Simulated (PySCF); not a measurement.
# Geometry relaxation of CH6BNO3Si

System: CH6BNO3Si, multiplicity 3, SMILES OB(O)O[C]N[SiH3].
Method: PBE0-D3(BJ)/def2-SVP geometry optimisation, gas phase (PySCF 2.14.0).

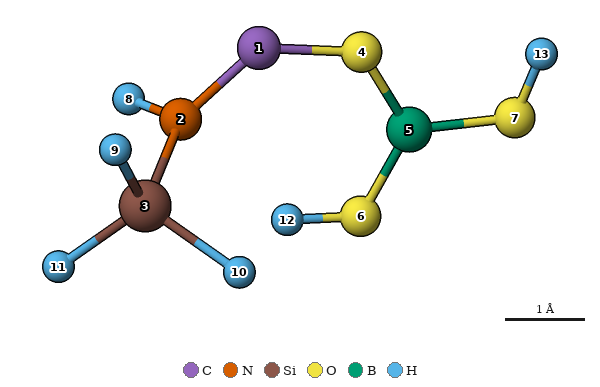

Figure 1. The structure as given in the input (ball-and-stick view, seen at a tilt; atoms are numbered from 1 in the order of the input). Bond lengths as drawn: B–O 1.35 to 1.37 Å, C–N 1.36 Å, C–O 1.35 Å, H–N 1.01 Å, H–O 0.95 to 0.97 Å, H–Si 1.44 to 1.48 Å and N–Si 1.76 Å.

**Input**
```
{"job": {"xc": "PBE0", "basis": "def2-SVP", "d3": "d3bj", "grid": 2, "kind": "geom", "shake": 0.01}, "charge": 0, "multiplicity": 3}
C     -0.145361     0.287856    -1.288907
N     -0.862061    -0.686032    -0.663629
Si    -2.170188    -0.237686     0.432158
O      1.053882     0.820737    -0.971904
B      1.864967     0.433851     0.048383
O      1.591297    -0.561539     0.921057
O      3.037222     1.127287     0.188467
H     -0.863430    -1.574561    -1.140728
H     -3.152684     0.588194    -0.224532
H     -1.512581     0.482767     1.548798
H     -2.704093    -1.532338     0.862291
H      0.758092    -0.996547     0.768287
H      3.115146     1.830640    -0.472339
```

The first line tells a small driver script what to run in PySCF; the rest is the geometry in Å.

Command:
```bash
OMP_NUM_THREADS=1 python <driver script> task.json out
```

**The program's output**
```
step   0  E = -635.67270780  max force = 0.025692
step   1  E = -635.67763544  max force = 0.007872
step   2  E = -635.67748774  max force = 0.005746
step   3  E = -635.67787191  max force = 0.001545
step   4  E = -635.67786465  max force = 0.001133
step   5  E = -635.67793851  max force = 0.000649
step   6  E = -635.67797886  max force = 0.000700
step   7  E = -635.67802894  max force = 0.000708
step   8  E = -635.67805225  max force = 0.000906
step   9  E = -635.67806537  max force = 0.000598
step  10  E = -635.67807066  max force = 0.000420
optimisation converged
```

**Trajectory as extended XYZ (Å, eV, eV/Å), 11 frames, from step=0 to step=10**
```
13
Properties=species:S:1:pos:R:3:forces:R:3 step=0 energy=-17297.53543
C    -0.1454    0.2879   -1.2889    0.4059   0.9085  -0.4400
N    -0.8621   -0.6860   -0.6636    0.3781   0.1818   0.2749
Si   -2.1702   -0.2377    0.4322    0.9083  -0.3200   0.2146
O     1.0539    0.8207   -0.9719   -1.3212  -0.1953  -0.8733
B     1.8650    0.4339    0.0484    1.2389   0.1035   0.8658
O     1.5913   -0.5615    0.9211    0.6145   0.1878   0.2483
O     3.0372    1.1273    0.1885   -0.2154  -0.0153  -0.1190
H    -0.8634   -1.5746   -1.1407   -0.1512  -0.6554  -0.1620
H    -3.1527    0.5882   -0.2245   -0.7329   0.5421  -0.3721
H    -1.5126    0.4828    1.5488   -0.1067   0.1313   0.1699
H    -2.7041   -1.5323    0.8623   -0.3675  -0.3801   0.2494
H     0.7581   -0.9966    0.7683   -0.5720  -0.1860  -0.2770
H     3.1151    1.8306   -0.4723   -0.0789  -0.3029   0.2204
13
Properties=species:S:1:pos:R:3:forces:R:3 step=1 energy=-17297.66952
C    -0.1665    0.3962   -1.2436    0.0841  -0.0386   0.0855
N    -0.8278   -0.6263   -0.5945   -0.0350  -0.1073  -0.0121
Si   -2.1818   -0.2029    0.4702   -0.0709  -0.0071   0.0907
O     1.0684    0.8264   -0.9901    0.1399   0.0727  -0.0072
B     1.9353    0.3781    0.0214   -0.4048  -0.2585  -0.0290
O     1.5890   -0.6275    0.8547    0.0843   0.0196   0.0118
O     3.1391    0.9737    0.1323    0.1517   0.0696   0.0358
H    -0.8581   -1.5334   -1.0734   -0.0349   0.0839  -0.0420
H    -3.2233    0.5994   -0.2283   -0.0126   0.0213  -0.0577
H    -1.6319    0.5810    1.6102   -0.0030   0.0149   0.0031
H    -2.7859   -1.4847    0.9457    0.0651  -0.0019  -0.0209
H     0.7085   -0.9608    0.6221    0.0040   0.0367   0.0133
H     3.2492    1.6664   -0.5227    0.0320   0.0946  -0.0715
13
Properties=species:S:1:pos:R:3:forces:R:3 step=2 energy=-17297.66550
C    -0.1646    0.4144   -1.2165   -0.0990  -0.0117   0.0260
N    -0.8500   -0.6155   -0.6040    0.1486   0.0289   0.0749
Si   -2.2113   -0.2141    0.4618   -0.0118   0.0038  -0.0367
O     1.0795    0.8230   -0.9713    0.0075  -0.1954   0.1408
B     1.9536    0.3684    0.0284    0.0693   0.1766  -0.0919
O     1.6543   -0.6055    0.9144   -0.2955  -0.0152  -0.1374
O     3.1648    0.9675    0.0807    0.1439   0.0494   0.0143
H    -0.9000   -1.4969   -1.1247   -0.0020   0.0167  -0.0034
H    -3.2367    0.6161   -0.2332   -0.0061   0.0008  -0.0010
H    -1.6728    0.5299    1.6343   -0.0052   0.0095  -0.0011
H    -2.8159   -1.5133    0.8805    0.0188  -0.0057   0.0064
H     0.7578   -0.9349    0.7484    0.0513  -0.0304  -0.0040
H     3.2552    1.6464   -0.5948   -0.0196  -0.0270   0.0132
13
Properties=species:S:1:pos:R:3:forces:R:3 step=3 energy=-17297.67596
C    -0.1617    0.4140   -1.2177   -0.0441   0.0414   0.0013
N    -0.8360   -0.6130   -0.5898    0.0794  -0.0076   0.0599
Si   -2.2023   -0.2136    0.4704   -0.0397   0.0167  -0.0206
O     1.0812    0.8283   -0.9786    0.0316  -0.0283  -0.0117
B     1.9499    0.3710    0.0214   -0.0130   0.0373   0.0030
O     1.6073   -0.6110    0.8820    0.0179   0.0214   0.0001
O     3.1678    0.9583    0.0982    0.0008  -0.0059  -0.0057
H    -0.8780   -1.5011   -1.0991   -0.0206  -0.0053  -0.0234
H    -3.2383    0.5927   -0.2380    0.0020  -0.0079   0.0036
H    -1.6751    0.5544    1.6327   -0.0029   0.0062  -0.0112
H    -2.7860   -1.5165    0.9059    0.0115  -0.0047   0.0076
H     0.7104   -0.9213    0.6857   -0.0027  -0.0313  -0.0220
H     3.2746    1.6432   -0.5694   -0.0201  -0.0321   0.0191
13
Properties=species:S:1:pos:R:3:forces:R:3 step=4 energy=-17297.67576
C    -0.1656    0.4180   -1.2008   -0.0004  -0.0049  -0.0132
N    -0.8304   -0.6080   -0.5613    0.0332  -0.0178   0.0441
Si   -2.2166   -0.1957    0.4686    0.0048  -0.0101   0.0117
O     1.0769    0.8361   -0.9667    0.0032   0.0056  -0.0030
B     1.9562    0.3600    0.0143    0.0233   0.0024   0.0048
O     1.6390   -0.6600    0.8392    0.0130  -0.0106  -0.0197
O     3.1649    0.9635    0.1052    0.0044  -0.0029   0.0079
H    -0.8614   -1.5051   -1.0559   -0.0450   0.0126  -0.0583
H    -3.2511    0.5798   -0.2751   -0.0001  -0.0110  -0.0030
H    -1.7144    0.6089    1.6167   -0.0048   0.0081  -0.0113
H    -2.7893   -1.4945    0.9301    0.0006  -0.0015   0.0072
H     0.7521   -0.9896    0.6286   -0.0279   0.0306   0.0314
H     3.2536    1.6720   -0.5392   -0.0043  -0.0006   0.0015
13
Properties=species:S:1:pos:R:3:forces:R:3 step=5 energy=-17297.67777
C    -0.1636    0.4258   -1.2050    0.0002   0.0150   0.0122
N    -0.8290   -0.6039   -0.5715    0.0216  -0.0311   0.0311
Si   -2.2112   -0.2055    0.4694   -0.0099   0.0006  -0.0060
O     1.0813    0.8374   -0.9711    0.0025   0.0018  -0.0191
B     1.9533    0.3642    0.0180    0.0107  -0.0101   0.0142
O     1.6195   -0.6376    0.8584    0.0096   0.0004   0.0028
O     3.1706    0.9509    0.1014    0.0008  -0.0022   0.0061
H    -0.8670   -1.4941   -1.0785   -0.0277   0.0123  -0.0334
H    -3.2515    0.5732   -0.2624   -0.0060  -0.0087  -0.0014
H    -1.7060    0.5908    1.6216    0.0002   0.0088  -0.0066
H    -2.7771   -1.5104    0.9219    0.0036   0.0010   0.0056
H     0.7252   -0.9527    0.6559   -0.0087   0.0045   0.0003
H     3.2694    1.6475   -0.5542    0.0030   0.0077  -0.0057
13
Properties=species:S:1:pos:R:3:forces:R:3 step=6 energy=-17297.67887
C    -0.1647    0.4351   -1.1911    0.0186   0.0311   0.0008
N    -0.8284   -0.6033   -0.5693    0.0216  -0.0071   0.0360
Si   -2.2159   -0.2092    0.4670   -0.0061  -0.0036  -0.0079
O     1.0839    0.8403   -0.9639   -0.0175  -0.0122  -0.0280
B     1.9593    0.3631    0.0203    0.0146   0.0054   0.0203
O     1.6217   -0.6341    0.8642    0.0059   0.0010   0.0109
O     3.1814    0.9424    0.0958   -0.0209  -0.0079  -0.0064
H    -0.8760   -1.4832   -1.0935   -0.0097   0.0105  -0.0215
H    -3.2575    0.5639   -0.2691   -0.0072  -0.0103   0.0006
H    -1.7173    0.5908    1.6194    0.0037   0.0061  -0.0076
H    -2.7762   -1.5169    0.9184   -0.0039   0.0014   0.0073
H     0.7230   -0.9405    0.6676   -0.0010  -0.0123  -0.0074
H     3.2806    1.6371   -0.5619    0.0019  -0.0021   0.0029
13
Properties=species:S:1:pos:R:3:forces:R:3 step=7 energy=-17297.68023
C    -0.1618    0.4628   -1.1739    0.0151   0.0364   0.0242
N    -0.8240   -0.5855   -0.5653   -0.0223  -0.0220  -0.0051
Si   -2.2248   -0.2145    0.4634    0.0156   0.0124  -0.0090
O     1.0950    0.8474   -0.9569   -0.0205  -0.0157  -0.0247
B     1.9659    0.3568    0.0251    0.0265   0.0098   0.0219
O     1.6163   -0.6340    0.8715   -0.0087   0.0033   0.0114
O     3.1977    0.9164    0.0940   -0.0239  -0.0039  -0.0123
H    -0.8831   -1.4486   -1.1165    0.0091  -0.0007   0.0030
H    -3.2847    0.5232   -0.2829   -0.0116  -0.0095   0.0009
H    -1.7458    0.6121    1.6047    0.0051   0.0038  -0.0032
H    -2.7533   -1.5304    0.9293   -0.0044   0.0045   0.0005
H     0.7126   -0.9286    0.6772    0.0160  -0.0137  -0.0161
H     3.3040    1.6083   -0.5658    0.0041  -0.0047   0.0085
13
Properties=species:S:1:pos:R:3:forces:R:3 step=8 energy=-17297.68086
C    -0.1632    0.4736   -1.1604    0.0307   0.0130   0.0139
N    -0.8220   -0.5848   -0.5639   -0.0466  -0.0005  -0.0142
Si   -2.2267   -0.2109    0.4586    0.0150  -0.0003   0.0076
O     1.0971    0.8486   -0.9490   -0.0122  -0.0110  -0.0164
B     1.9685    0.3511    0.0300    0.0093   0.0024   0.0137
O     1.6189   -0.6458    0.8689   -0.0085   0.0010   0.0043
O     3.2004    0.9092    0.1017   -0.0132  -0.0016  -0.0074
H    -0.8905   -1.4376   -1.1306    0.0210   0.0066   0.0065
H    -3.2955    0.5046   -0.2968   -0.0067  -0.0062  -0.0028
H    -1.7517    0.6379    1.5851    0.0047   0.0008  -0.0028
H    -2.7452   -1.5232    0.9451   -0.0068   0.0018   0.0021
H     0.7176   -0.9434    0.6676    0.0083  -0.0081  -0.0083
H     3.3065    1.6062   -0.5524    0.0049   0.0020   0.0040
13
Properties=species:S:1:pos:R:3:forces:R:3 step=9 energy=-17297.68122
C    -0.1582    0.4798   -1.1610   -0.0088   0.0004   0.0171
N    -0.8257   -0.5765   -0.5689   -0.0134  -0.0054  -0.0308
Si   -2.2294   -0.2068    0.4564    0.0213   0.0107   0.0070
O     1.1053    0.8433   -0.9502    0.0080  -0.0121   0.0058
B     1.9707    0.3448    0.0344   -0.0121   0.0136  -0.0082
O     1.6157   -0.6547    0.8679   -0.0030  -0.0094  -0.0046
O     3.2009    0.9043    0.1160    0.0006  -0.0013  -0.0012
H    -0.8956   -1.4262   -1.1399    0.0131   0.0022   0.0078
H    -3.3134    0.4839   -0.3012   -0.0010  -0.0012  -0.0022
H    -1.7548    0.6632    1.5665   -0.0013   0.0001  -0.0008
H    -2.7325   -1.5171    0.9644    0.0016  -0.0001  -0.0013
H     0.7194   -0.9577    0.6530   -0.0031   0.0037   0.0068
H     3.3115    1.6051   -0.5334   -0.0018  -0.0014   0.0044
13
Properties=species:S:1:pos:R:3:forces:R:3 step=10 energy=-17297.68137
C    -0.1576    0.4799   -1.1675   -0.0098  -0.0184   0.0133
N    -0.8253   -0.5773   -0.5776   -0.0216   0.0031  -0.0215
Si   -2.2216   -0.2029    0.4551    0.0039   0.0012   0.0039
O     1.1057    0.8406   -0.9531    0.0195   0.0016   0.0065
B     1.9640    0.3421    0.0377   -0.0129   0.0025  -0.0081
O     1.6048   -0.6592    0.8675    0.0030  -0.0031  -0.0055
O     3.1928    0.9025    0.1286    0.0134   0.0024   0.0059
H    -0.8944   -1.4278   -1.1472    0.0057   0.0034   0.0015
H    -3.3131    0.4801   -0.2989    0.0022   0.0016  -0.0010
H    -1.7390    0.6754    1.5552   -0.0011  -0.0004  -0.0009
H    -2.7201   -1.5099    0.9759    0.0022  -0.0013   0.0012
H     0.7107   -0.9639    0.6456   -0.0027   0.0066   0.0047
H     3.3071    1.6058   -0.5174   -0.0020   0.0008  -0.0001
```

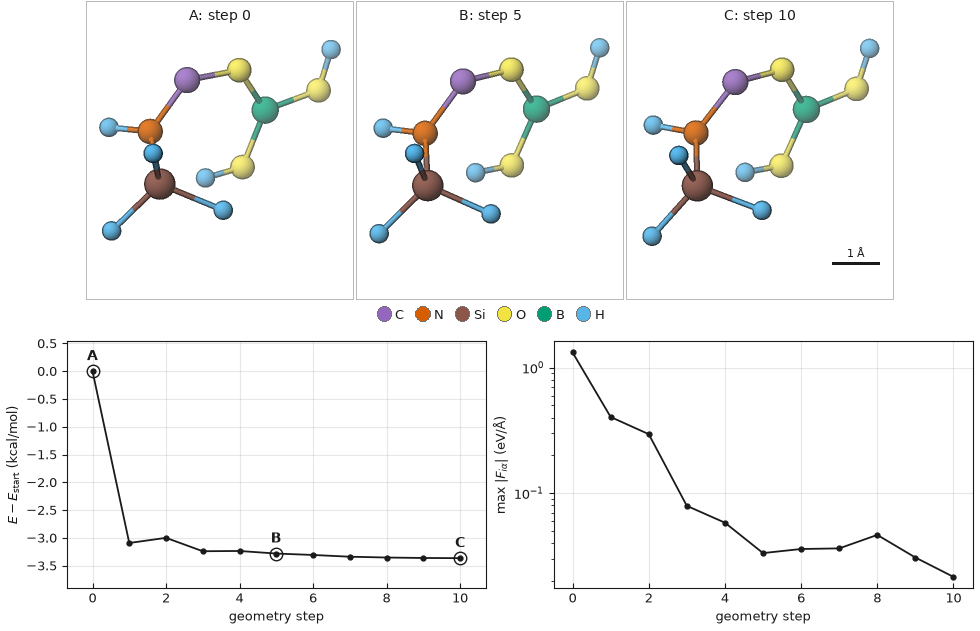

Figure 2. Frames of the relaxation (ball-and-stick view, seen at a tilt) above the curves, on which the letters mark them (steps are counted from 0).

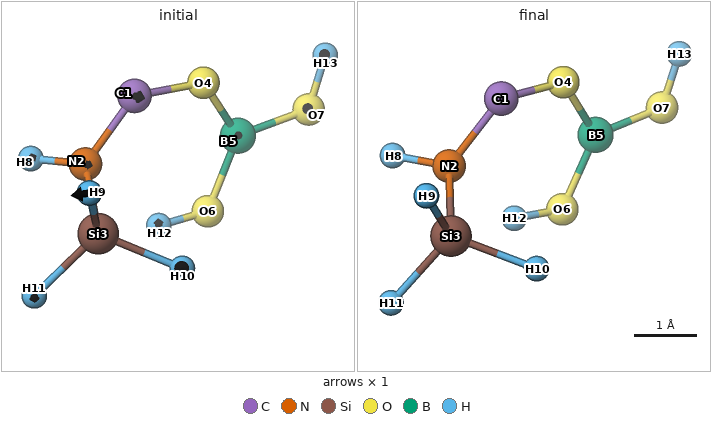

Figure 3. Before (left) and after (right) the relaxation, at one scale (ball-and-stick view, seen at a tilt). The black arrows give the displacements, at true length. The atom that moves furthest after the best rigid fit is H9 (0.31 Å). Largest moves by element: H 0.31 Å, C 0.21 Å, O 0.16 Å, N 0.13 Å, B 0.09 Å, Si 0.07 Å. Distances before and after: Si3–H9 1.442 → 1.492 Å, O4–B5 1.360 → 1.402 Å, Si3–H11 1.465 → 1.493 Å, C1–N2 1.361 → 1.383 Å. Among the angles that change: Si3–N2–H8 121.1° → 116.4°, B5–O6–H12 114.2° → 109.7°, H9–Si3–H11 113.1° → 109.4°. Over 10 geometry steps the energy falls by 3.37 kcal/mol. Largest force component: 1.3 eV/Å at the start, 0.022 eV/Å at the end. (Atoms are counted from 1 in the order of the input.)

**Summary**

```csv
quantity,value
outcome,converged
total energy,−635.678071 hartree
⟨S²⟩,2.005
dipole moment,2.91 D
point group,C1
hardware,"1 CPU thread, shared host"
wall time,3.1 min
peak memory,0.73 GiB
```

Hardware used: one thread of Arm Neoverse V1. The machine was shared with other jobs.
